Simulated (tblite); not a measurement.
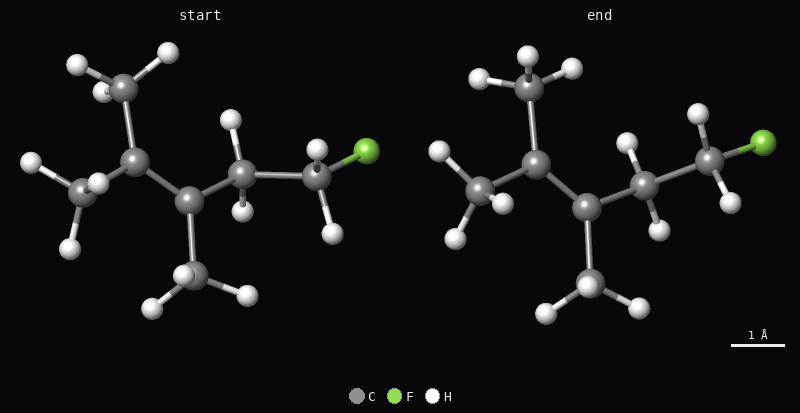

The structure of C₇H₁₃F before (left) and after (right) a relaxation, at one scale.

The picture is a ball-and-stick view, seen at a tilt.

Computed with GFN2-xTB geometry optimisation, gas phase (tblite 0.8.0). 

Describe what moved and what it gained.

Answer. After 193 geometry steps the energy has fallen by 11.5 kcal/mol. The largest move after the best rigid fit is that of an H atom, 1.04 Å. Largest moves by element: H 1.04 Å, C 0.35 Å, F 0.24 Å. Some distances before and after: C–H 1.140 → 1.090 Å, C–C 1.476 → 1.507 Å, C–H 1.111 → 1.091 Å, C–C 1.516 → 1.505 Å. Among the angles between lasting bonds that change: F–C–H 114.0° → 106.8°, H–C–H 113.4° → 107.5°, C–C–C 121.0° → 115.1°. Groups turn about C–C by about 50°, C–C by about 25°. Cost: 0.76 s on 1 thread of AMD EPYC 9R45 96-Core Processor (shared host).
